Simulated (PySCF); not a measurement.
**H$_{3}$SbSi (SMILES [SiH2]=[SbH]): density, localisation and related maps**

```xyz
5

Sb   -1.1702   -1.3060   -0.5880
Si    0.2738    0.3275    0.3549
H     0.0093   -2.4884   -0.1762
H    -0.0736    1.7780    0.3905
H     1.6070    0.0745    0.9746
```

Geometry: PBE0-D3(BJ)/def2-SVP; core potentials replace the inner electrons of Sb.

Method: PySCF 2.14.0, Gaussian-basis quantum chemistry of an isolated molecule with PySCF, energy and nuclear gradient, functional PBE0.

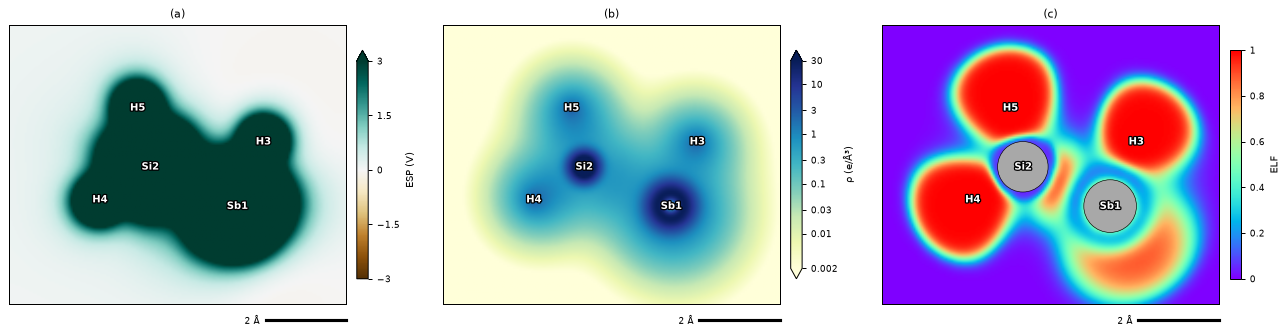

Figure 1. (a) molecular electrostatic potential; (b) electron density; (c) electron localisation function on the molecular plane. Grey discs cover the atomic cores in the ELF map.

Read the bonding off the picture.

Atoms in the plane: Sb, Si and H. Si–Sb (2.38 Å): ρ is about 0.63 e/Å³ halfway; the ELF peaks at about 0.85 between the atoms; localised, covalent bonding. Si–H (1.49 Å): ρ is about 0.8 e/Å³ halfway; the ELF climbs to about 1 towards the hydrogen, as it does in any bond to H. Sb–H (1.72 Å): ρ at the midpoint is about 1.1 e/Å³; the ELF climbs to about 1 towards the hydrogen. The ELF also peaks beside Sb1, away from the bonds: lone-pair regions. The potential has no marked negative region in this plane.

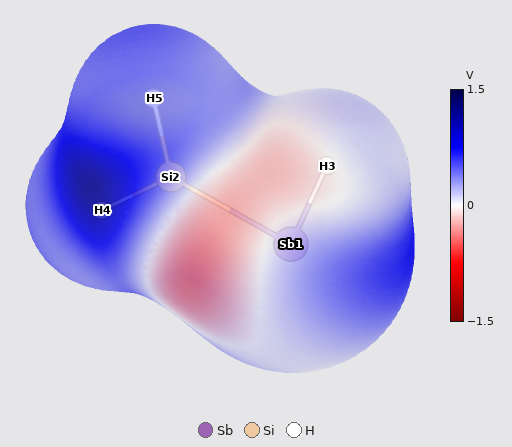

Figure 2. The molecular electrostatic potential painted on the density surface at 0.002 e/bohr³, seen at a tilt; red is negative and blue positive.

Which sites attract a positive test charge, and which a negative one?

A positive charge is drawn to the negative regions and a negative charge to the positive ones. The most negative region (about −0.4 V, or −9 kcal/mol for a unit charge) lies over Sb1, the most positive (about +1.2 V, or +28 kcal/mol for a unit charge) over Si2.

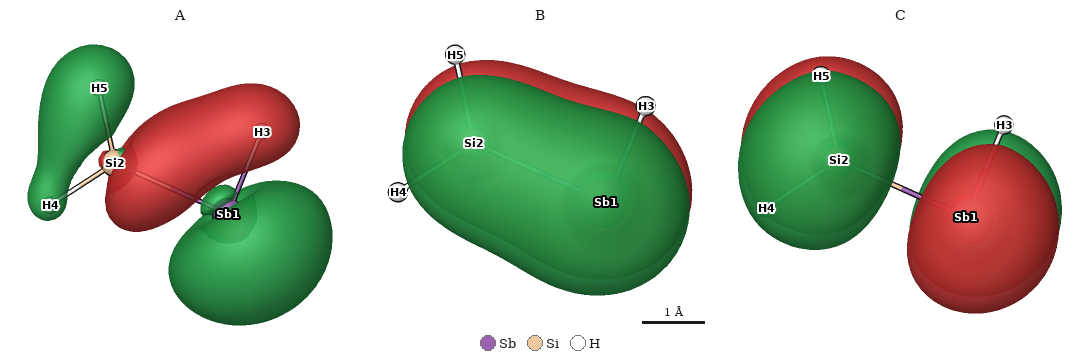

Figure 3. Three frontier orbitals at ±0.08 Å⁻³ᐟ² (green and red are the two phases), in no order.

Which picture is the HOMO−1, the HOMO and the LUMO?

A is the HOMO−1 (−7.81 eV). By Hirshfeld shares it lies mainly on Sb1 (about 65 %), Si2 (about 20 %), H3 (about 5 %) and H5 (about 5 %); it is symmetric in the molecular plane (an in-plane orbital: σ, lone-pair or in-plane π type). B is the HOMO (−6.26 eV). It lies mainly on Sb1 (about 60 %) and Si2 (about 35 %); it changes sign across the molecular plane (π type); π-bonding across Sb1–Si2. C is the LUMO (−2.42 eV). By Hirshfeld shares it lies mainly on Si2 (about 50 %) and Sb1 (about 40 %); it changes sign across the molecular plane (π type); π-antibonding (a node) across Sb1–Si2.

What is the HOMO–LUMO gap?

3.84 eV between the orbital energies.

Run time: the PySCF run behind this (5 atoms in its input) took 9.3 s of wall time on 2 threads of Arm Neoverse V2. The host was shared, so the time is rough.
